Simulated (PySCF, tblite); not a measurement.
# C₄H₅BO₃Se: geometry, infrared bands and NMR shifts

What infrared bands and NMR shifts should C₄H₅BO₃Se (`OB(O)c1c[se]c(O)c1`) show?

Computed with tblite 0.8.0 and PySCF 2.14.0, with density-fitted response routines of our own, on a single molecule in the gas phase. Atoms are numbered from 0 throughout.

**1. The starting structure**

14 atoms, charge 0, multiplicity 1; geometry from: force field or distance geometry start.

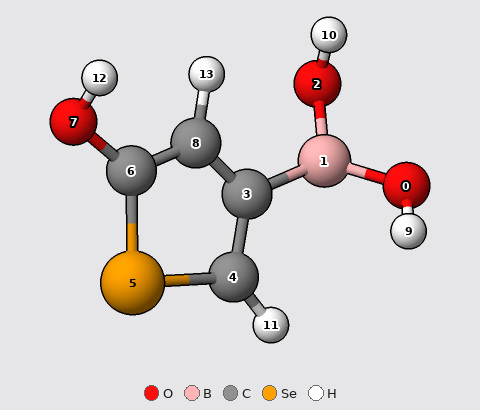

The starting geometry (oxygen red, boron pink, carbon grey, selenium orange, hydrogen white), atoms numbered.

**2. Relaxing the molecule with GFN2-xTB**

What the job is given:

```
{"job": {"kind": "relax", "xc": "GFN2-xTB", "basis": "xTB"}, "charge": 0, "multiplicity": 1}
O     -2.657400     0.253700    -0.896700
B     -1.731200     0.371300     0.208200
O     -1.870000     1.558600     1.047900
C     -0.313300    -0.392800     0.139600
C     -0.313800    -1.759600     0.043000
Se     1.658100    -2.152000    -0.008400
C      2.029900    -0.366000     0.136600
O      3.314400     0.243400     0.189400
C      0.844600     0.270200     0.200100
H     -2.428900    -0.448700    -1.546200
H     -1.589100     2.391100     0.604800
H     -1.194700    -2.414800    -0.013000
H      3.403800     1.043700    -0.417200
H      0.846900     1.401300     0.289800
```

On the command line:

```
OMP_NUM_THREADS=1 python probes_run.py task.json out
```

One launch serves the whole session: the jobs run in the order shown.

Log:

```text
step      E/eV     max force
  0    -753.81223    5.393
  1    -754.50979    1.727
  2    -754.72887    1.174
  3    -754.88244    1.240
  4    -754.98144    0.896
  5    -755.06018    0.782
  6    -755.10202    0.671
  7    -755.14627    0.681
  8    -755.17826    0.543
  9    -755.21054    0.550
 10    -755.23640    0.594
 11    -755.27091    0.645
 12    -755.32469    0.963
 13    -755.39423    1.105
 14    -755.47485    1.692
 15    -755.47840    2.403
 16    -755.59134    0.762
 17    -755.61390    0.523
 18    -755.64307    0.465
 19    -755.65981    0.362
 20    -755.67188    0.220
 21    -755.67795    0.225
 22    -755.68291    0.199
 23    -755.68933    0.369
 24    -755.69508    0.344
 25    -755.70346    0.254
 26    -755.71087    0.282
 27    -755.71773    0.186
 28    -755.72381    0.193
 29    -755.73161    0.259
 30    -755.73676    0.221
 31    -755.74098    0.160
 32    -755.74544    0.193
 33    -755.75105    0.221
 34    -755.75650    0.179
 35    -755.76046    0.140
 36    -755.76341    0.158
 37    -755.76615    0.153
 38    -755.76876    0.155
 39    -755.77077    0.115
 40    -755.77218    0.136
 41    -755.77355    0.132
 42    -755.77517    0.140
 43    -755.77646    0.097
 44    -755.77709    0.053
 45    -755.77737    0.056
 46    -755.77768    0.062
 47    -755.77809    0.062
 48    -755.77847    0.053
 49    -755.77879    0.052
 50    -755.77914    0.052
 51    -755.77961    0.059
 52    -755.78012    0.071
 53    -755.78052    0.059
 54    -755.78079    0.041
 55    -755.78107    0.047
 56    -755.78148    0.051
 57    -755.78191    0.050
 58    -755.78225    0.049
 59    -755.78254    0.050
 60    -755.78295    0.071
 61    -755.78372    0.086
 62    -755.78493    0.106
 63    -755.78634    0.109
 64    -755.78755    0.085
 65    -755.78846    0.084
 66    -755.78936    0.088
 67    -755.79044    0.125
 68    -755.79158    0.105
 69    -755.79251    0.088
 70    -755.79351    0.093
 71    -755.79444    0.086
 72    -755.79546    0.090
 73    -755.79605    0.073
 74    -755.79656    0.068
 75    -755.79705    0.059
 76    -755.79777    0.066
 77    -755.79875    0.080
 78    -755.79938    0.133
 79    -755.80079    0.110
 80    -755.80166    0.073
 81    -755.80290    0.077
 82    -755.80342    0.070
 83    -755.80434    0.068
 84    -755.80488    0.082
 85    -755.80531    0.064
 86    -755.80569    0.046
 87    -755.80600    0.046
 88    -755.80623    0.034
 89    -755.80640    0.040
 90    -755.80652    0.038
 91    -755.80660    0.029
 92    -755.80667    0.024
 93    -755.80673    0.033
 94    -755.80677    0.022
 95    -755.80681    0.026
 96    -755.80684    0.016
 97    -755.80687    0.014
 98    -755.80690    0.012
 99    -755.80693    0.017
100    -755.80696    0.018
101    -755.80699    0.013
102    -755.80701    0.012
103    -755.80702    0.010
104    -755.80703    0.012
105    -755.80705    0.014
106    -755.80707    0.009
```

Step by step: (not every step is listed)

| step | energy from step 0 (eV) | largest force (eV/Å) |
| --- | --- | --- |
| 0 | 0.0000 | 5.3932 |
| 1 | -0.6976 | 1.7266 |
| 2 | -0.9166 | 1.1744 |
| 3 | -1.0702 | 1.2404 |
| 4 | -1.1692 | 0.8960 |
| 5 | -1.2479 | 0.7819 |
| 6 | -1.2898 | 0.6710 |
| 7 | -1.3340 | 0.6805 |
| 8 | -1.3660 | 0.5432 |
| 17 | -1.8017 | 0.5228 |
| 26 | -1.8986 | 0.2823 |
| 35 | -1.9482 | 0.1404 |
| 44 | -1.9649 | 0.0531 |
| 53 | -1.9683 | 0.0589 |
| 62 | -1.9727 | 0.1057 |
| 71 | -1.9822 | 0.0858 |
| 80 | -1.9894 | 0.0729 |
| 89 | -1.9942 | 0.0397 |
| 98 | -1.9947 | 0.0122 |
| 101 | -1.9948 | 0.0134 |
| 102 | -1.9948 | 0.0124 |
| 103 | -1.9948 | 0.0105 |
| 104 | -1.9948 | 0.0117 |
| 105 | -1.9948 | 0.0145 |
| 106 | -1.9948 | 0.0095 |

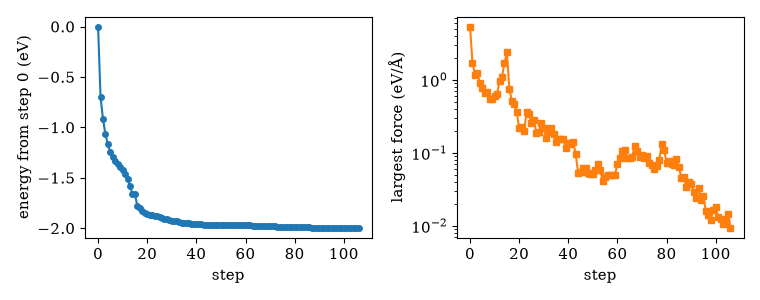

Energy and force, step by step.

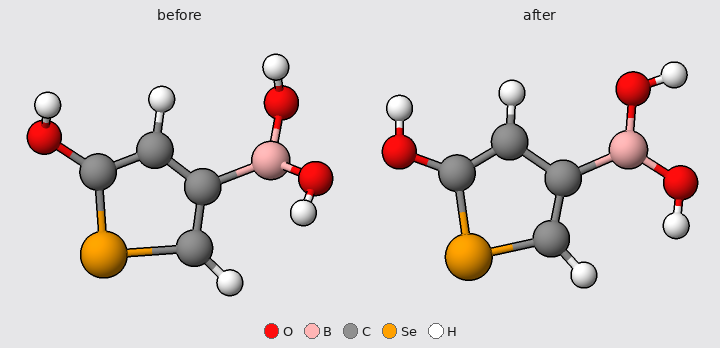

The geometry before (left) and after (right).

Distances of close pairs at the start and the end, largest changes first:

| bond | before (Å) | after (Å) | change (Å) |
| --- | --- | --- | --- |
| C4–Se5 | 2.011 | 1.866 | -0.145 |
| B1–O2 | 1.461 | 1.351 | -0.110 |
| C3–C8 | 1.336 | 1.429 | +0.094 |
| O0–B1 | 1.447 | 1.362 | -0.084 |
| C6–O7 | 1.423 | 1.355 | -0.068 |
| C8–H13 | 1.135 | 1.077 | -0.058 |
| O7–H12 | 1.008 | 0.964 | -0.044 |
| Se5–C6 | 1.830 | 1.869 | +0.039 |

The final coordinates are the input of the step that follows.

**3. Harmonic vibrations with GFN2-xTB**

What the job is given:

```
{"job": {"kind": "ir", "xc": "GFN2-xTB", "basis": "xTB"}, "charge": 0, "multiplicity": 1}
O     -2.836306     0.046796    -0.210696
B     -1.609767     0.597223     0.008631
O     -1.552199     1.912690     0.309651
C     -0.259782    -0.208367    -0.065804
C     -0.161271    -1.540541    -0.335854
Se     1.593354    -2.174707    -0.342317
C      2.073836    -0.413789     0.059301
O      3.389966    -0.131523     0.213619
C      1.007691     0.414639     0.154781
H     -2.851824    -0.883850    -0.423233
H     -2.411518     2.334923     0.341288
H     -0.969944    -2.221972    -0.533549
H      3.500499     0.803212     0.424063
H      1.086588     1.464793     0.377954
```

Log:

```text
mode    cm-1     km/mol
  1      27.9      2.62
  2     111.9      0.02
  3     120.4      3.99
  4     227.8      1.84
  5     265.2      1.90
  6     276.9      7.88
  7     305.3    124.88
  8     371.9     20.71
  9     428.8      6.12
 10     434.1      6.74
 11     484.0     22.02
 12     522.2     33.07
 13     535.8     79.62
 14     590.8      1.81
 15     613.3     29.10
 16     635.8    283.01
 17     705.5     22.32
 18     718.4     18.21
 19     799.7     14.78
 20     862.2      7.15
 21     949.3    202.51
 22     959.0    142.34
 23    1076.9    112.62
 24    1078.2    273.14
 25    1134.8     18.08
 26    1208.5    136.95
 27    1242.2    191.32
 28    1281.0    321.96
 29    1349.4    209.18
 30    1469.4    332.27
 31    1564.8    115.73
 32    3100.1     19.29
 33    3116.4     17.38
 34    3512.2     14.64
 35    3616.0     19.89
 36    3663.3      8.91
```

The strongest bands and the atoms that carry them (share of the mass-weighted mode):

| cm⁻¹ | km/mol | atoms |
| --- | --- | --- |
| 636 | 283.0 | H10 35 %, B1 33 %, C3 12 % |
| 949 | 202.5 | H9 74 %, O0 11 % |
| 959 | 142.3 | H10 60 %, O2 21 %, O0 10 % |
| 1078 | 273.1 | H12 30 %, O7 25 %, C6 17 %, C8 14 % |
| 1242 | 191.3 | B1 34 %, H12 22 %, C6 12 % |
| 1281 | 322.0 | B1 68 %, O2 18 % |
| 1349 | 209.2 | C3 44 %, C8 25 % |
| 1469 | 332.3 | C3 52 %, C4 34 % |

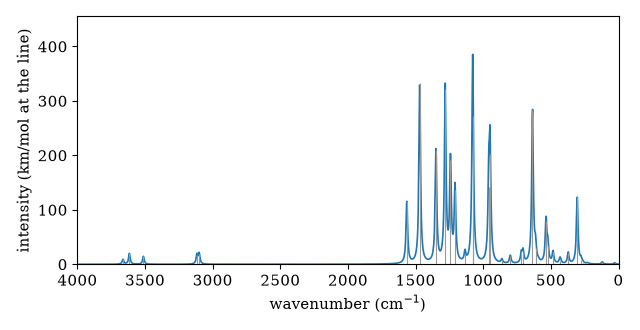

The infrared spectrum from these modes, unscaled. Lines are broadened to a width of 14 cm⁻¹ (Lorentzian).

**4. Nuclear shieldings: PBE0/pcSseg-1**

Same as in step 3 but for these lines:

```diff
@@ -1,2 +1,2 @@
-{"job": {"kind": "ir", "xc": "GFN2-xTB", "basis": "xTB"}, "charge": 0, "multiplicity": 1}
+{"job": {"kind": "nmr", "xc": "PBE0", "basis": "pcSseg-1"}, "charge": 0, "multiplicity": 1}
 O     -2.836306     0.046796    -0.210696
```

With the program's defaults for keys left out, this is: GIAO PBE0/pcSseg-1 NMR shielding, non-relativistic, gas phase.

Log:

```text
coarse grid: 61136 points
cycle   1  E = -2806.3664871402  dE =  7.561e-01  |g| = 1.226e+00  |ddm| = 3.884e+00
cycle   2  E = -2806.1800384990  dE =  1.864e-01  |g| = 1.498e+00  |ddm| = 1.816e+00
cycle   3  E = -2806.5647112775  dE = -3.847e-01  |g| = 1.822e-01  |ddm| = 1.271e+00
cycle   4  E = -2806.5704982878  dE = -5.787e-03  |g| = 8.695e-02  |ddm| = 2.393e-01
cycle   5  E = -2806.5723088035  dE = -1.811e-03  |g| = 2.331e-02  |ddm| = 9.617e-02
cycle   6  E = -2806.5724197718  dE = -1.110e-04  |g| = 4.944e-03  |ddm| = 2.225e-02
cycle   7  E = -2806.5724245290  dE = -4.757e-06  |g| = 2.302e-03  |ddm| = 6.779e-03
final grid: 129600 points
cycle   8  E = -2806.5725113323  dE =  3.062e-06  |g| = 4.141e-03  |ddm| = 6.647e-03
cycle   9  E = -2806.5724999696  dE =  1.136e-05  |g| = 7.727e-03  |ddm| = 1.151e-02
cycle  10  E = -2806.5725158084  dE = -1.584e-05  |g| = 6.491e-04  |ddm| = 7.619e-03
cycle  11  E = -2806.5725159160  dE = -1.076e-07  |g| = 7.193e-05  |ddm| = 5.957e-04
cycle  12  E = -2806.5725159166  dE = -6.612e-10  |g| = 1.281e-05  |ddm| = 5.748e-05
converged SCF energy = -2806.5725159166

GIAO shielding tensors (ppm)
atom      isotropic    diamagn.    paramagn.     s11        s22        s33       span
  0 O      230.419     386.360    -155.941    122.065    273.751    295.442    173.377
  1 B       77.457     194.755    -117.298     64.790     75.974     91.608     26.817
  2 O      225.697     386.754    -161.057    131.309    266.702    279.079    147.770
  3 C       45.805     255.563    -209.758    -35.749     22.998    150.167    185.915
  4 C       51.128     255.919    -204.792    -46.689     69.596    130.477    177.166
  5 Se    1212.769    2996.306   -1783.537    891.835   1361.980   1384.492    492.657
  6 C        4.498     257.602    -253.104    -64.672     11.592     66.575    131.246
  7 O      217.549     384.359    -166.809    153.427    243.719    255.502    102.075
  8 C       73.686     254.436    -180.750     11.234     76.109    133.714    122.480
  9 H       27.231      32.342      -5.111     19.442     26.092     36.160     16.718
 10 H       27.548      29.275      -1.727     21.076     23.749     37.820     16.744
 11 H       24.820      32.906      -8.086     21.359     24.650     28.450      7.091
 12 H       27.146      31.597      -4.451     18.814     25.231     37.393     18.579
 13 H       25.096      33.101      -8.005     20.939     25.169     29.181      8.241
```

It took 76 s on 1 thread of Arm Neoverse N1, shared host; peak memory 0.84 GiB.

Shifts follow as δ = σ(reference) − σ, with reference shieldings (ppm) from runs at the same level and on the same kind of geometry: 1H TMS 31.72, 13C TMS 186.9, 17O H2O 336.1, 11B BF3·OEt2 100.1, 77Se Me2Se 1758. The references are single molecules in the gas phase, so shifts against H2O, NH3, PH3, H3PO4 or CFCl3 are not on the usual liquid scales and can be off by tens of ppm. Atoms listed in one row are averaged.

| atoms | environment | σ (ppm) | δ (ppm) |
| --- | --- | --- | --- |
| C6 | aromatic carbon bearing oxygen | 4.5 | 182.4 |
| C3 | substituted aromatic carbon | 45.8 | 141.1 |
| C4 | aromatic CH next to the ring selenium | 51.1 | 135.8 |
| C8 | aromatic CH | 73.7 | 113.2 |
| H11 | hydrogen on an aromatic CH next to the ring selenium | 24.82 | 6.90 |
| H13 | hydrogen on an aromatic CH | 25.10 | 6.62 |
| H12 | hydrogen on a phenol-type oxygen | 27.15 | 4.57 |
| H9, H10 | hydrogen on an oxygen bonded to B | 27.39 | 4.33 |
| O7 | phenol-type oxygen | 217.5 | 118.5 |
| O0, O2 | oxygen bonded to B, H | 228.1 | 108.0 |
| B1 | boron bonded to C, 2 O | 77.5 | 22.6 |
| Se5 | selenium bonded to 2 C, in a 5-membered ring | 1213 | 546 |

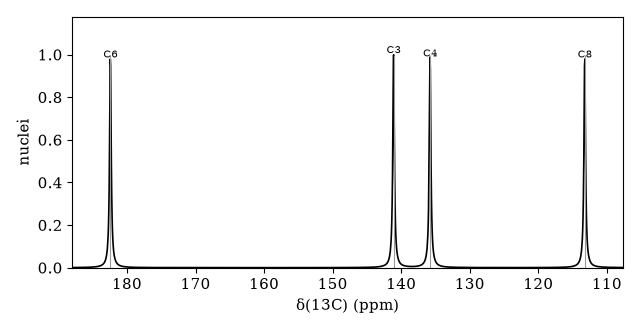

13C lines at the computed shifts, without couplings. Lines are broadened to a width of 0.28 ppm (Lorentzian).

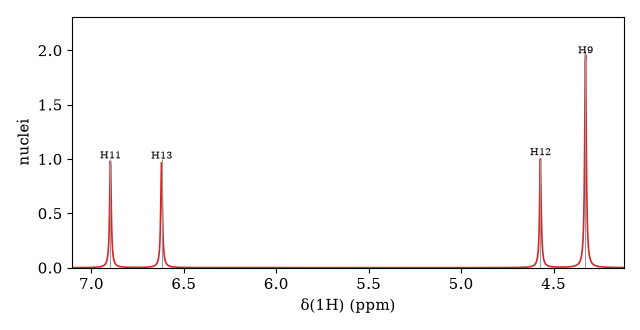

1H lines at the computed shifts, without couplings. Lines are broadened to a width of 0.01 ppm (Lorentzian).

Charges from the same density, by scheme (e):

| atoms | Mulliken | IAO | Hirshfeld | ESP fit |
| --- | --- | --- | --- | --- |
| O0, O2 | -0.41 | -0.55 | -0.26 | -0.72 |
| B1 | 0.62 | 0.50 | 0.24 | 0.75 |
| C3 | -0.23 | -0.17 | -0.11 | -0.17 |
| C4 | -0.28 | -0.34 | -0.11 | -0.46 |
| Se5 | 0.21 | 0.37 | 0.13 | 0.16 |
| C6 | 0.07 | 0.04 | 0.03 | 0.12 |
| O7 | -0.37 | -0.47 | -0.19 | -0.45 |
| C8 | -0.11 | -0.25 | -0.11 | -0.25 |

Hirshfeld charges:

O0 -0.27; B1 0.24; O2 -0.25; C3 -0.11; C4 -0.11; Se5 0.13; C6 0.03; O7 -0.19; C8 -0.11; H9 0.18; H10 0.18; H11 0.04; H12 0.19; H13 0.05

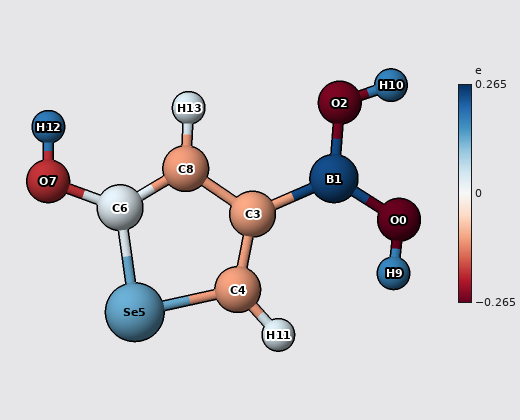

Hirshfeld charges, as colours on the atoms.

Mayer bond orders: O0–B1 1.21, B1–O2 1.25, B1–C3 0.87, C3–C4 1.56, C4–Se5 1.18, Se5–C6 1.14, C6–O7 1.07, C6–C8 1.53, C8–C3 1.24.

Ring of atoms C3, C4, Se5, C6, C8: NICS(0) -10.7, NICS(1) -9.0, NICS(1)zz -18.3 ppm (means of both faces).

Orbitals, density, ELF and potential are computed afterwards from the orbital file.

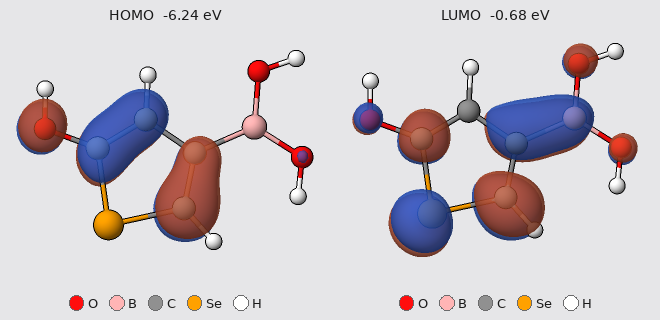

Frontier orbitals at PBE0/pcSseg-1; each surface holds 70 % of the orbital's density, blue and red mark the sign.

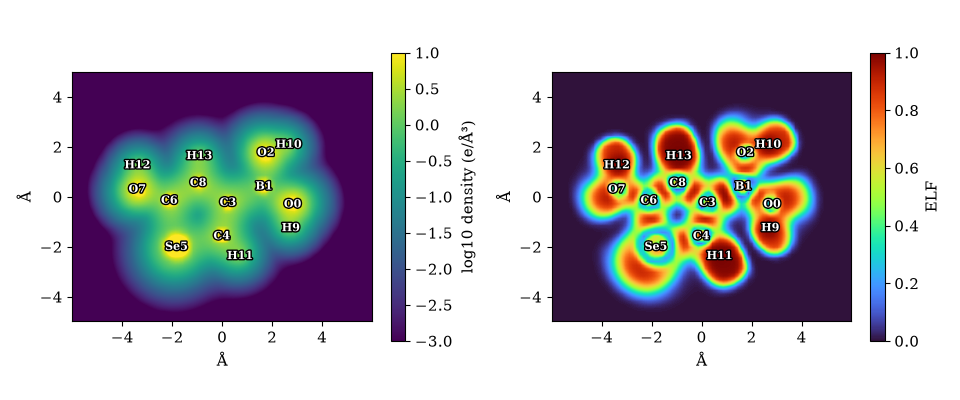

Density (left) and ELF (right) in a plane through or near 14 of the atoms.

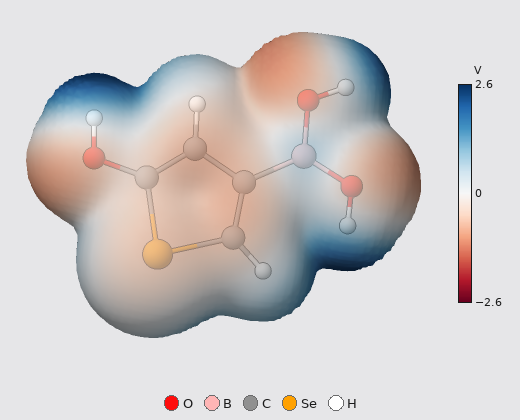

Electrostatic potential on the surface of density 0.002 e/bohr³; red is low, blue high. It runs from -1.14 V near O2 to 2.60 V near H12.

**5. Outcome**

| quantity | value |
| --- | --- |
| strongest single infrared mode (GFN2-xTB) | 1469 cm⁻¹, 332 km/mol |
| zero-point energy (GFN2-xTB) | 56.3 kcal/mol |
| 13C shifts against TMS (PBE0/pcSseg-1) | 182.4, 141.1, 135.8, 113.2 ppm |
| 1H shifts against TMS (PBE0/pcSseg-1, means over atoms taken as alike) | 6.90, 6.62, 4.57, 4.33 ppm |
| 17O shifts against H2O (PBE0/pcSseg-1, means over atoms taken as alike) | 118.5, 108.0 ppm |
| 11B shifts against BF3·OEt2 (PBE0/pcSseg-1) | 22.6 ppm |
| 77Se shifts against Me2Se (PBE0/pcSseg-1) | 546 ppm |
| surface potential, least and greatest | -1.14 V and 2.60 V |

In words: The optimisation took 106 steps and gained 1.995 eV; among the close pairs (by a distance rule), C4–Se5 changed most, from 2.011 to 1.866 Å. No mode is imaginary among the 36: a minimum at this level. The strongest single mode, at 1469 cm⁻¹, moves mainly C3 and C4. GFN2-xTB is a fitted tight-binding method: band positions and strengths are rough. Its intensities can rank the bands wrongly. At PBE0/pcSseg-1: The largest span, 493 ppm, is at Se5, where the paramagnetic term is -1784 ppm. NICS(1)zz of -18 ppm above the planar ring from C3 marks a diatropic (aromatic) ring current. At PBE0/pcSseg-1, counted by nearest atom on the grid, the HOMO lies on C4, C6 about 23 % each; C8 17 %, the LUMO on C4 25 %; C3 17 %. Spin-orbit coupling is left out, which matters for shieldings and couplings at and beside the heavy atoms.
